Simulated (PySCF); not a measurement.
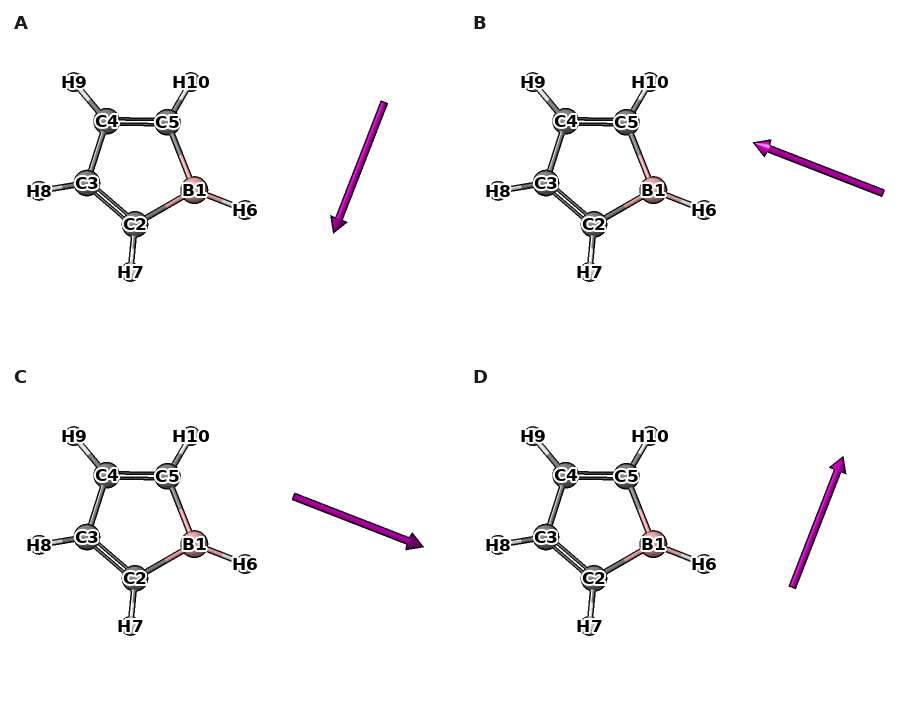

The same molecule four times, each with an arrow. Computed geometry: GFN2-xTB optimisation. No frequency run is at hand to confirm it as a minimum. Properties computed with B3LYP/pcJ-1, gas phase (PySCF 2.14.0).

Which arrow points along the dipole moment, from the negative to the positive end?

Answer. B. The dipole moment is 0.91 D; it points from the side of H6 to the side of H8, H9 (the outermost atoms at the two ends).

The run warned: near a triplet instability: FC and SD terms are unreliable.

The geometry is semi-empirical. Around B such bond lengths and angles can be off by a tenth of an ångström or more and by several degrees, and values that hang on the shape move with them.

The B3LYP/pcJ-1 indirect spin-spin coupling run behind this (10 atoms in its input) took 25 s of wall time on one thread (processor not recorded).
